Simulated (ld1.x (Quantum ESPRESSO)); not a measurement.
# Vanadium: generating and testing a PAW potential, part 2 of 2

Do these settings give a usable potential? It is generated, then checked for transferability, scattering, ghosts and hardness.

ld1.x (Quantum ESPRESSO) 7.5; PBE, scalar-relativistic. Step numbers count through all parts.

## Step 3: Testing the new file in other configurations

Input file V.test.in:

```
 &input
   title='V', zed=23., rel=1, dft='PBE', iswitch=2,
   config='[Ar] 3d3 4s1 4p1'
 /
 &test
   file_pseudo='V.UPF', nconf=8,
   configts(1)='3s2 3p6 3d3 4s1 4p1',
   configts(2)='3s2 3p6 3d3 4s2 4p0',
   configts(3)='3s2 3p6 3d3 4s1 4p0',
   configts(4)='3s2 3p6 3d3 4s0 4p0',
   configts(5)='3s2 3p6 3d3.5 4s1.5 4p0',
   configts(6)='3s2 3p6 3d2 4s2 4p0',
   configts(7)='3s2 3p6 3d2 4s2 4p1',
   configts(8)='3s1 3p6 3d3 4s2 4p0'
 /
```

Run with:

```sh
$ ld1.x < V.test.in > V.test.out
```

V.test.out, the pseudopotential blocks, each with the warnings that came before it:

```text
     ---------------------- Testing the pseudopotential ----------------------

     V
     scalar relativistic calculation

     atomic number is 23.00   valence charge is 13.00
     dft =SLA  PW   PBX  PBC   lsd =0 sic =0 latt =0  beta=0.20 tr2=1.0E-14
     mesh =1181 r(mesh) = 100.93793 xmin = -7.00 dx = 0.01250

     n l     nl             e AE (Ry)        e PS (Ry)    De AE-PS (Ry)
     1 0     3S   1( 2.00)       -5.26665       -5.26647       -0.00019
     2 1     3P   1( 6.00)       -3.34152       -3.34136       -0.00016
     3 2     3D   1( 3.00)       -0.47760       -0.47749       -0.00011
     2 0     4S   1( 1.00)       -0.40662       -0.40661       -0.00002
     3 1     4P   1( 1.00)       -0.15422       -0.15421       -0.00000

     eps = 6.8E-15  iter = 10

     Etot =   -1897.766799 Ry,    -948.883399 Ha,  -25820.432680 eV
     Etotps =  -213.170897 Ry,    -106.585448 Ha,   -2900.337801 eV

     Ekin =     166.021903 Ry,      83.010952 Ha,    2258.843068 eV
     Encl =    -404.237631 Ry,    -202.118815 Ha,   -5499.933155 eV
     Ehrt =     115.185729 Ry,      57.592864 Ha,    1567.181678 eV
     Ecxc =     -90.140898 Ry,     -45.070449 Ha,   -1226.429392 eV
     (Ecc =      -0.786912 Ry,      -0.393456 Ha,     -10.706489 eV)

     ---------------------- End of pseudopotential test ----------------------

     ---------------------- Testing the pseudopotential ----------------------

     V
     scalar relativistic calculation

     atomic number is 23.00   valence charge is 13.00
     dft =SLA  PW   PBX  PBC   lsd =0 sic =0 latt =0  beta=0.20 tr2=1.0E-14
     mesh =1181 r(mesh) = 100.93793 xmin = -7.00 dx = 0.01250

     n l     nl             e AE (Ry)        e PS (Ry)    De AE-PS (Ry)
     1 0     3S   1( 2.00)       -5.16220       -5.13731       -0.02489  !
     2 1     3P   1( 6.00)       -3.23697       -3.21721       -0.01976  !
     3 2     3D   1( 3.00)       -0.37958       -0.36708       -0.01251  !
     2 0     4S   1( 2.00)       -0.34559       -0.34270       -0.00289
     3 1     4P   1( 0.00)       -0.10613       -0.10672        0.00059

     eps = 4.7E-15  iter = 19

     Etot =   -1898.012815 Ry,    -949.006408 Ha,  -25823.779905 eV
     Etotps =  -213.414981 Ry,    -106.707490 Ha,   -2903.658734 eV
     dEtot_ae =      -0.246017 Ry
     dEtot_ps =      -0.244084 Ry,   Delta E=      -0.001932 Ry

     Ekin =     165.506489 Ry,      82.753244 Ha,    2251.830494 eV
     Encl =    -405.355566 Ry,    -202.677783 Ha,   -5515.143438 eV
     Ehrt =     116.674648 Ry,      58.337324 Ha,    1587.439453 eV
     Ecxc =     -90.240551 Ry,     -45.120275 Ha,   -1227.785244 eV
     (Ecc =      -0.786912 Ry,      -0.393456 Ha,     -10.706489 eV)

     ---------------------- End of pseudopotential test ----------------------

     Warning: n=1, l=0 expected 0 nodes, found 1
     Warning: n=2, l=1 expected 0 nodes, found 1
     ---------------------- Testing the pseudopotential ----------------------

     V
     scalar relativistic calculation

     atomic number is 23.00   valence charge is 13.00
     dft =SLA  PW   PBX  PBC   lsd =0 sic =0 latt =0  beta=0.20 tr2=1.0E-14
     mesh =1181 r(mesh) = 100.93793 xmin = -7.00 dx = 0.01250

     n l     nl             e AE (Ry)        e PS (Ry)    De AE-PS (Ry)
     1 0     3S   1( 2.00)       -5.72074       -5.72956        0.00883  !
     2 1     3P   1( 6.00)       -3.79624       -3.80365        0.00741  !
     3 2     3D   1( 3.00)       -0.92848       -0.93368        0.00520  !
     2 0     4S   1( 1.00)       -0.80115       -0.80266        0.00151
     3 1     4P   1( 0.00)       -0.50232       -0.50265        0.00032

     eps = 8.8E-15  iter = 21

     Etot =   -1897.444328 Ry,    -948.722164 Ha,  -25816.045246 eV
     Etotps =  -212.848306 Ry,    -106.424153 Ha,   -2895.948734 eV
     dEtot_ae =       0.322470 Ry
     dEtot_ps =       0.322590 Ry,   Delta E=      -0.000120 Ry

     Ekin =     165.796186 Ry,      82.898093 Ha,    2255.772023 eV
     Encl =    -398.236929 Ry,    -199.118465 Ha,   -5418.289449 eV
     Ehrt =     109.474206 Ry,      54.737103 Ha,    1489.472450 eV
     Ecxc =     -89.881768 Ry,     -44.940884 Ha,   -1222.903758 eV
     (Ecc =      -0.786912 Ry,      -0.393456 Ha,     -10.706489 eV)

     ---------------------- End of pseudopotential test ----------------------

     ---------------------- Testing the pseudopotential ----------------------

     V
     scalar relativistic calculation

     atomic number is 23.00   valence charge is 13.00
     dft =SLA  PW   PBX  PBC   lsd =0 sic =0 latt =0  beta=0.20 tr2=1.0E-14
     mesh =1181 r(mesh) = 100.93793 xmin = -7.00 dx = 0.01250

     n l     nl             e AE (Ry)        e PS (Ry)    De AE-PS (Ry)
     1 0     3S   1( 2.00)       -6.37798       -6.37794       -0.00004
     2 1     3P   1( 6.00)       -4.45281       -4.45272       -0.00009
     3 2     3D   1( 3.00)       -1.56677       -1.56663       -0.00015
     2 0     4S   1( 0.00)       -1.30829       -1.32306        0.01477  !
     3 1     4P   1( 0.00)       -0.95286       -0.95286       -0.00000

     eps = 6.2E-15  iter = 10

     Etot =   -1896.393594 Ry,    -948.196797 Ha,  -25801.749287 eV
     Etotps =  -211.797567 Ry,    -105.898784 Ha,   -2881.652707 eV
     dEtot_ae =       1.373204 Ry
     dEtot_ps =       1.373329 Ry,   Delta E=      -0.000125 Ry

     Ekin =     164.650984 Ry,      82.325492 Ha,    2240.190755 eV
     Encl =    -388.950270 Ry,    -194.475135 Ha,   -5291.938013 eV
     Ehrt =     102.042735 Ry,      51.021367 Ha,    1388.362137 eV
     Ecxc =     -89.541016 Ry,     -44.770508 Ha,   -1218.267587 eV
     (Ecc =      -0.786912 Ry,      -0.393456 Ha,     -10.706489 eV)

     ---------------------- End of pseudopotential test ----------------------

     ---------------------- Testing the pseudopotential ----------------------

     V
     scalar relativistic calculation

     atomic number is 23.00   valence charge is 13.00
     dft =SLA  PW   PBX  PBC   lsd =0 sic =0 latt =0  beta=0.20 tr2=1.0E-14
     mesh =1181 r(mesh) = 100.93793 xmin = -7.00 dx = 0.01250

     n l     nl             e AE (Ry)        e PS (Ry)    De AE-PS (Ry)
     1 0     3S   1( 2.00)       -5.01131       -4.99210       -0.01920  !
     2 1     3P   1( 6.00)       -3.09236       -3.07796       -0.01440  !
     3 2     3D   1( 3.50)       -0.26499       -0.25761       -0.00738  !
     2 0     4S   1( 1.50)       -0.31168       -0.30818       -0.00350
     3 1     4P   1( 0.00)       -0.08962       -0.09110        0.00147

     eps = 5.2E-15  iter = 24

     Etot =   -1898.008797 Ry,    -949.004398 Ha,  -25823.725234 eV
     Etotps =  -213.407173 Ry,    -106.703586 Ha,   -2903.552501 eV
     dEtot_ae =      -0.241998 Ry
     dEtot_ps =      -0.236276 Ry,   Delta E=      -0.005722 Ry

     Ekin =     165.414904 Ry,      82.707452 Ha,    2250.584420 eV
     Encl =    -406.691849 Ry,    -203.345925 Ha,   -5533.324500 eV
     Ehrt =     118.268471 Ry,      59.134235 Ha,    1609.124518 eV
     Ecxc =     -90.398698 Ry,     -45.199349 Ha,   -1229.936940 eV
     (Ecc =      -0.786912 Ry,      -0.393456 Ha,     -10.706489 eV)

     ---------------------- End of pseudopotential test ----------------------

     ---------------------- Testing the pseudopotential ----------------------

     V
     scalar relativistic calculation

     atomic number is 23.00   valence charge is 13.00
     dft =SLA  PW   PBX  PBC   lsd =0 sic =0 latt =0  beta=0.20 tr2=1.0E-14
     mesh =1181 r(mesh) = 100.93793 xmin = -7.00 dx = 0.01250

     n l     nl             e AE (Ry)        e PS (Ry)    De AE-PS (Ry)
     1 0     3S   1( 2.00)       -6.15200       -6.02723       -0.12477  !
     2 1     3P   1( 6.00)       -4.20940       -4.10315       -0.10625  !
     3 2     3D   1( 2.00)       -1.27950       -1.19429       -0.08522  !
     2 0     4S   1( 2.00)       -0.91946       -0.92340        0.00393
     3 1     4P   1( 0.00)       -0.58514       -0.57346       -0.01168  !

     eps = 7.2E-15  iter = 23

     Etot =   -1897.206208 Ry,    -948.603104 Ha,  -25812.805456 eV
     Etotps =  -212.668274 Ry,    -106.334137 Ha,   -2893.499277 eV
     dEtot_ae =       0.560591 Ry
     dEtot_ps =       0.502622 Ry,   Delta E=       0.057968 Ry

     Ekin =     162.981568 Ry,      81.490784 Ha,    2217.477205 eV
     Encl =    -392.327052 Ry,    -196.163526 Ha,   -5337.881469 eV
     Ehrt =     106.152969 Ry,      53.076484 Ha,    1444.284714 eV
     Ecxc =     -89.475760 Ry,     -44.737880 Ha,   -1217.379727 eV
     (Ecc =      -0.786912 Ry,      -0.393456 Ha,     -10.706489 eV)

     ---------------------- End of pseudopotential test ----------------------

     ---------------------- Testing the pseudopotential ----------------------

     V
     scalar relativistic calculation

     atomic number is 23.00   valence charge is 13.00
     dft =SLA  PW   PBX  PBC   lsd =0 sic =0 latt =0  beta=0.20 tr2=1.0E-14
     mesh =1181 r(mesh) = 100.93793 xmin = -7.00 dx = 0.01250

     n l     nl             e AE (Ry)        e PS (Ry)    De AE-PS (Ry)
     1 0     3S   1( 2.00)       -5.64939       -5.54343       -0.10595  !
     2 1     3P   1( 6.00)       -3.70681       -3.61674       -0.09008  !
     3 2     3D   1( 2.00)       -0.78057       -0.70915       -0.07142  !
     2 0     4S   1( 2.00)       -0.48216       -0.48865        0.00649  !
     3 1     4P   1( 1.00)       -0.19073       -0.18400       -0.00672  !

     eps = 1.7E-15  iter = 23

     Etot =   -1897.588153 Ry,    -948.794076 Ha,  -25818.002079 eV
     Etotps =  -213.041046 Ry,    -106.520523 Ha,   -2898.571097 eV
     dEtot_ae =       0.178646 Ry
     dEtot_ps =       0.129850 Ry,   Delta E=       0.048796 Ry

     Ekin =     163.782051 Ry,      81.891026 Ha,    2228.368330 eV
     Encl =    -399.199315 Ry,    -199.599657 Ha,   -5431.383372 eV
     Ehrt =     112.157758 Ry,      56.078879 Ha,    1525.984036 eV
     Ecxc =     -89.781541 Ry,     -44.890770 Ha,   -1221.540091 eV
     (Ecc =      -0.786912 Ry,      -0.393456 Ha,     -10.706489 eV)

     ---------------------- End of pseudopotential test ----------------------

     ---------------------- Testing the pseudopotential ----------------------

     V
     scalar relativistic calculation

     atomic number is 23.00   valence charge is 13.00
     dft =SLA  PW   PBX  PBC   lsd =0 sic =0 latt =0  beta=0.20 tr2=1.0E-14
     mesh =1181 r(mesh) = 100.93793 xmin = -7.00 dx = 0.01250

     n l     nl             e AE (Ry)        e PS (Ry)    De AE-PS (Ry)
     1 0     3S   1( 1.00)       -6.26440       -6.11639       -0.14801  !
     2 1     3P   1( 6.00)       -4.31725       -4.19061       -0.12664  !
     3 2     3D   1( 3.00)       -1.36728       -1.26127       -0.10601  !
     2 0     4S   1( 2.00)       -0.93168       -0.94643        0.01475  !
     3 1     4P   1( 0.00)       -0.59102       -0.57378       -0.01725  !

     eps = 6.1E-15  iter = 24

     Etot =   -1892.321851 Ry,    -946.160925 Ha,  -25746.350391 eV
     Etotps =  -207.823853 Ry,    -103.911927 Ha,   -2827.587568 eV
     dEtot_ae =       5.444948 Ry
     dEtot_ps =       5.347043 Ry,   Delta E=       0.097904 Ry

     Ekin =     156.810262 Ry,      78.405131 Ha,    2133.512310 eV
     Encl =    -380.785382 Ry,    -190.392691 Ha,   -5180.849047 eV
     Ehrt =     105.206246 Ry,      52.603123 Ha,    1431.403891 eV
     Ecxc =     -89.054979 Ry,     -44.527490 Ha,   -1211.654722 eV
     (Ecc =      -0.786912 Ry,      -0.393456 Ha,     -10.706489 eV)

     ---------------------- End of pseudopotential test ----------------------
```

The tests as a table, with energies relative to 3s2 3p6 3d3 4s1 4p1. A star marks tests that logged a warning.

| valence configuration | charge | ΔE all-electron (eV) | error AE − PS (meV) |
| --- | --- | --- | --- |
| 3s2 3p6 3d3 4s2 4p0 | 0 | -3.347 | -26 |
| 3s2 3p6 3d3 4s1 4p0 * | +1 | 4.387 | -1.6 |
| 3s2 3p6 3d3 4s0 4p0 | +2 | 18.683 | -1.7 |
| 3s2 3p6 3d3.5 4s1.5 4p0 | 0 | -3.293 | -78 |
| 3s2 3p6 3d2 4s2 4p0 | +1 | 7.627 | +789 |
| 3s2 3p6 3d2 4s2 4p1 | 0 | 2.431 | +664 |
| 3s1 3p6 3d3 4s2 4p0 | +1 | 74.082 | +1332 |

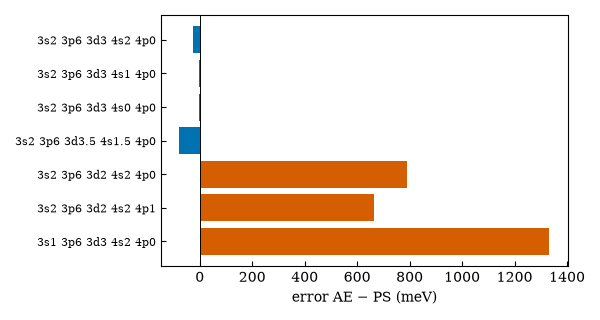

Error of the potential in each test configuration.

## Step 4: Does it scatter like the atom?

Taken from the files of the generation run. The phase is arctan(r·u′/u) with u = r·R, unwrapped, with energies in Ry. A pole is an energy at which the radial function vanishes at the test radius. The pseudo phase is shifted by a multiple of π to meet the all-electron one at the reference energy. Levels narrower than the energy grid can be missing from the poles. Left out: s, where the overlap operator is not positive , so their phases aren't trusted. The last column is the largest difference on the grid between −1 and +1 Ry.

| channel | radius (bohr) | reference (Ry) | poles AE | poles PS | window around the reference with phases within 0.05 rad (Ry) | largest difference near zero (rad) |
| --- | --- | --- | --- | --- | --- | --- |
| p | 2.06 | -0.15 | -3.09 | -3.09 | the whole range | 0.002 |
| d | 2.06 | -0.48 | 0.12 | 0.12 | the whole range | 0.000 |

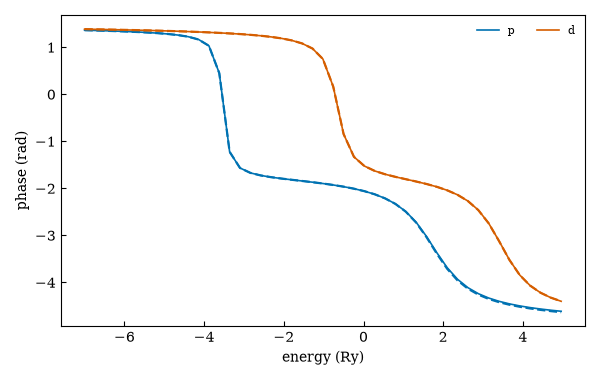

Phases by channel: all-electron solid, pseudo dashed.

## Step 5: Plane-wave convergence, by spherical Bessel functions

A separate test, outside the generator: the pseudo-atom's Hamiltonian at the reference potential is diagonalised in spherical Bessel functions j_l(qr) that vanish at 20 bohr, with q² up to the cutoff.

No cutoffs are read. The overlap operator is not positive in s (lowest eigenvalue -4.818), so the test is not defined there. The ghost test is not conclusive.

## Step 6: Results

The summary covers parts 1 to 2.

| quantity | value |
| --- | --- |
| cutoffs | not determined |
| bound ghosts | not determined |
| largest test error (AE − PS) | +1332 meV, for 3s1 3p6 3d3 4s2 4p0 |
| largest phase difference near zero energy, channels read | 0.002 rad |
| lowest eigenvalue of the overlap (Bessel basis) | -4.818 (s) |

In words: The overlap operator is not positive definite in s, so a plane-wave run would break down once the basis is large enough. By total energies transferability is poor: the largest error is 1332 meV on 74.1 eV, for 3s1 3p6 3d3 4s2 4p0. That test lies far up in energy; among those under 40 eV, nearer to bonding, the largest error is 789 meV. No cutoffs are read. Ghosts could not be judged. Near zero energy the phases of the channels with partial waves that could be evaluated agree within 0.002 rad. All of this concerns the isolated atom, not yet a solid.

Run time: the run behind this took 3.8 s of wall time on one thread of Intel Xeon Platinum 8259CL. The machine was shared with other jobs.
